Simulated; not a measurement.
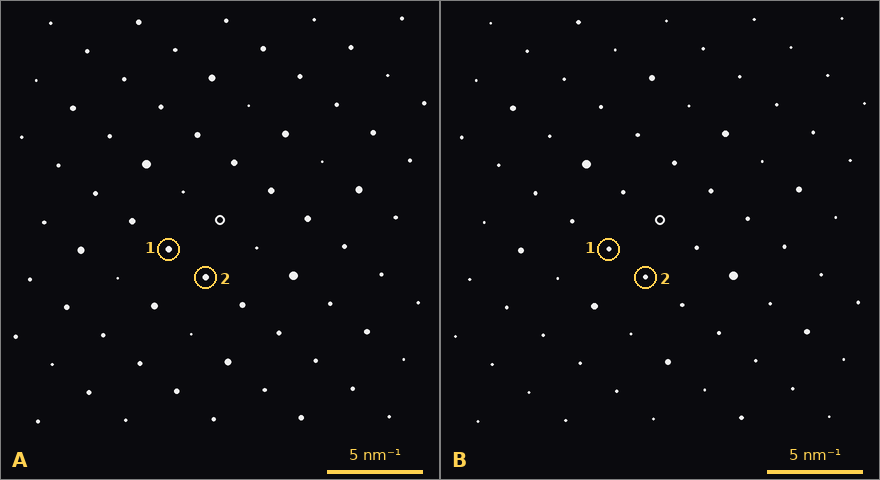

Kinematic electron diffraction patterns (300 kV, B = 0.5 Å², same scale) along [111] of the run's own cell, for the start and the end of one relaxation of CdBi2As4 with the program, DFT, PAW plane waves, pbe. k mesh 5×5×5. The start is a generated model structure, and the relaxation ends in the nearest stationary point of its symmetry, not necessarily the ground state. Spot 1 is -1 0 1 and spot 2 is 0 -1 1 in both.

Start structure:

```
Cd Bi As
1.0
     0.00000    5.80954    0.00000
     5.80954    0.00000    0.00000
     2.90477    2.90477   -5.80533
Cd Bi As
1 2 4
Cartesian
  0.0000 0.0000 0.0000
  2.9048 2.9048 0.0000
  2.9048 5.8095 -2.9027
  4.4153 4.2991 -4.2959
  1.3943 4.2991 -1.5094
  7.2038 7.3200 -4.2959
  4.4153 1.5105 -1.5094
```

**Which pattern belongs to the start structure, and which to the relaxed one?**

B is the start: its cell gives d(1) = 3.221 Å, d(2) = 3.221 Å and an angle of 46.2°. The spot positions hardly differ, so the intensities decide: those computed from the start structure match B, and A is the relaxed structure.

**Name reflections whose intensity changes strongly on relaxation.**

2 -1 -1 goes from 5.2 to 34 % of the strongest spot; 3 0 -3 goes from 1.9 to 14 % of the strongest spot; 1 -2 1 goes from 4.1 to 25 % of the strongest spot.

**What did the relaxation do to the structure and the energy?**

The cell was held fixed; with the mean shift removed, the atoms moved by up to 0.63 Å relative to the cell; the space group stayed I-4 (No. 82); the free energy fell by 340 meV an atom.

Run time: the run behind this (7 atoms in its input) took 1.9 min (wall time) on 2 threads of Arm Neoverse V2. The command was `dft run input.yaml --threads 2 --pin off --max-ram 3584MiB --backend cpu --events-out ev --progress --plain --runs-dir out`. The host was shared with other jobs. The program was a development build.
